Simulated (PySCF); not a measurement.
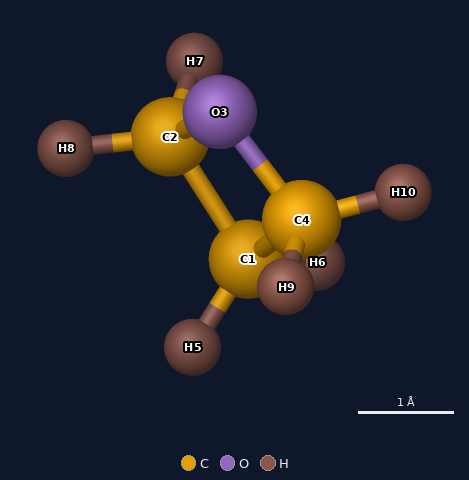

Figure 1. The structure (ball-and-stick view, seen at a tilt; atoms are numbered from 1 in the order of the input). Bond lengths as drawn: C–C 1.53 Å, C–H 1.10 to 1.11 Å and C–O 1.42 Å.

## What a change does: NMR shielding calculation on C₃H₆O

System: C₃H₆O (Oxetane), SMILES C1COC1.
Method of run A: GIAO PBE0/cc-pVDZ NMR shielding, non-relativistic, gas phase (PySCF 2.14.0).

The geometry comes from this level: PBE0-D3(BJ)/def2-SVP. Text and figures count atoms from 1; the logs count them from 0 in places.

Input, run A:
```
{"job": {"kind": "nmr", "xc": "PBE0", "basis": "cc-pVDZ", "pop": true}, "charge": 0, "multiplicity": 1}
C     -0.045145     0.465548    -0.636588
C      0.995944    -0.456644     0.008838
O      0.138081    -0.736041     1.111412
C     -0.918936     0.035252     0.547723
H      0.224449     1.530417    -0.650540
H     -0.401230     0.172158    -1.633486
H      1.242520    -1.365237    -0.570967
H      1.941654     0.020150     0.322202
H     -1.256965     0.842290     1.221828
H     -1.795720    -0.584644     0.284017
```

The first line tells a small driver script what to run in PySCF; the rest is the geometry in Å.

Launched with:
```bash
OMP_NUM_THREADS=1 python <driver script> task.json out
```

Hardware: 1 CPU thread, shared host.

Output (run A):
```
coarse grid: 8064 points
cycle   1  E = -192.8253759204  dE =  4.964e-01  |g| = 5.484e-01  |ddm| = 5.502e+00
cycle   2  E = -192.7538425648  dE =  7.153e-02  |g| = 8.289e-01  |ddm| = 1.746e+00
cycle   3  E = -192.8849808798  dE = -1.311e-01  |g| = 5.738e-02  |ddm| = 1.016e+00
cycle   4  E = -192.8855435590  dE = -5.627e-04  |g| = 2.668e-02  |ddm| = 1.223e-01
cycle   5  E = -192.8857162318  dE = -1.727e-04  |g| = 4.757e-03  |ddm| = 4.910e-02
cycle   6  E = -192.8857211577  dE = -4.926e-06  |g| = 2.565e-04  |ddm| = 6.185e-03
final grid: 77064 points
cycle   7  E = -192.8917404091  dE = -9.377e-06  |g| = 9.740e-03  |ddm| = 4.407e-02
cycle   8  E = -192.8917204070  dE =  2.000e-05  |g| = 1.416e-02  |ddm| = 3.149e-02
cycle   9  E = -192.8917604296  dE = -4.002e-05  |g| = 1.087e-03  |ddm| = 1.787e-02
cycle  10  E = -192.8917606969  dE = -2.673e-07  |g| = 1.156e-04  |ddm| = 1.805e-03
cycle  11  E = -192.8917606995  dE = -2.621e-09  |g| = 1.107e-05  |ddm| = 1.315e-04
cycle  12  E = -192.8917606996  dE = -3.621e-11  |g| = 2.325e-06  |ddm| = 1.983e-05
converged SCF energy = -192.8917606996

GIAO shielding tensors (ppm)
atom      isotropic    diamagn.    paramagn.     s11        s22        s33       span
  0 C      173.889     247.223     -73.333    157.104    169.976    194.589     37.485
  1 C      128.306     245.062    -116.755     99.039    105.042    180.839     81.800
  2 O      322.698     391.664     -68.966    256.093    352.721    359.279    103.186
  3 C      128.298     245.065    -116.768     99.028    105.025    180.840     81.812
  4 H       28.796      30.077      -1.281     25.868     27.788     32.732      6.864
  5 H       29.013      30.085      -1.072     25.717     27.988     33.334      7.617
  6 H       26.716      29.441      -2.725     24.205     25.362     30.580      6.375
  7 H       26.839      29.381      -2.542     24.409     25.224     30.884      6.475
  8 H       26.839      29.414      -2.575     24.409     25.225     30.882      6.473
  9 H       26.716      29.471      -2.755     24.206     25.362     30.580      6.374
```

The input of run B differs as follows (lines with − go, lines with + come):
```diff
-"basis": "cc-pVDZ"
+"basis": "IGLO-III"
```

What does this change do to the results?

The total energy of run B is 43.0 kcal/mol lower, which measures the change of settings and not a stability. The HOMO goes from −6.91 to −7.15 eV. The LUMO goes from 1.94 to 0.87 eV. The dipole moment goes from 1.79 to 1.88 D. Of all shieldings, the largest change is that of C2 and C4, by −19.0 ppm. The number of SCF iterations is the same. The basis functions go from 86 to 200.

Output (run B):
```
coarse grid: 8064 points
cycle   1  E = -192.8968377051  dE =  4.661e-01  |g| = 5.711e-01  |ddm| = 1.934e+00
cycle   2  E = -192.8020085669  dE =  9.483e-02  |g| = 9.265e-01  |ddm| = 1.799e+00
cycle   3  E = -192.9573760011  dE = -1.554e-01  |g| = 6.958e-02  |ddm| = 1.379e+00
cycle   4  E = -192.9580892798  dE = -7.133e-04  |g| = 3.210e-02  |ddm| = 4.775e-02
cycle   5  E = -192.9583204114  dE = -2.311e-04  |g| = 6.850e-03  |ddm| = 1.974e-02
cycle   6  E = -192.9583297857  dE = -9.374e-06  |g| = 3.496e-04  |ddm| = 4.336e-03
final grid: 77064 points
cycle   7  E = -192.9603424297  dE = -5.777e-05  |g| = 1.023e-02  |ddm| = 5.393e-02
cycle   8  E = -192.9603195413  dE =  2.289e-05  |g| = 1.531e-02  |ddm| = 1.195e-02
cycle   9  E = -192.9603613968  dE = -4.186e-05  |g| = 1.332e-03  |ddm| = 8.418e-03
cycle  10  E = -192.9603617444  dE = -3.476e-07  |g| = 3.118e-04  |ddm| = 1.621e-03
cycle  11  E = -192.9603617648  dE = -2.045e-08  |g| = 3.416e-05  |ddm| = 2.413e-04
cycle  12  E = -192.9603617650  dE = -2.026e-10  |g| = 4.824e-06  |ddm| = 2.829e-05
converged SCF energy = -192.9603617650

GIAO shielding tensors (ppm)
atom      isotropic    diamagn.    paramagn.     s11        s22        s33       span
  0 C      160.844     246.531     -85.687    143.788    156.754    181.992     38.204
  1 C      109.291     243.562    -134.271     77.265     84.008    166.599     89.334
  2 O      316.233     387.564     -71.332    245.808    342.439    360.452    114.644
  3 C      109.281     243.562    -134.281     77.252     83.989    166.601     89.349
  4 H       28.695      29.605      -0.910     26.005     27.468     32.612      6.607
  5 H       28.917      29.621      -0.705     25.837     27.697     33.216      7.378
  6 H       26.522      28.832      -2.310     23.809     25.436     30.322      6.513
  7 H       26.664      28.703      -2.039     24.033     25.323     30.636      6.604
  8 H       26.664      28.723      -2.059     24.032     25.324     30.634      6.602
  9 H       26.523      28.850      -2.328     23.810     25.435     30.322      6.513
```

The two runs side by side:

```csv
quantity,run A,run B
outcome,converged,converged
total energy (hartree),−192.891761,−192.960362
HOMO (eV),−6.91,−7.15
LUMO (eV),1.94,0.87
dipole moment (D),1.79,1.88
shielding of C1 (ppm),173.9,160.8
shielding of C2 (ppm),128.3,109.3
shielding of O3 (ppm),322.7,316.2
shielding of C4 (ppm),128.3,109.3
shielding of H7 (ppm),26.7,26.5
shielding of H9 (ppm),26.8,26.7
shielding of H10 (ppm),26.7,26.5
SCF iterations,12,12
basis functions,86,200
wall time (shared host),4.3 s,13 s
```

Hardware used for the timed runs behind this: one thread of Intel Xeon Platinum 8375C. The machines were shared with other jobs.
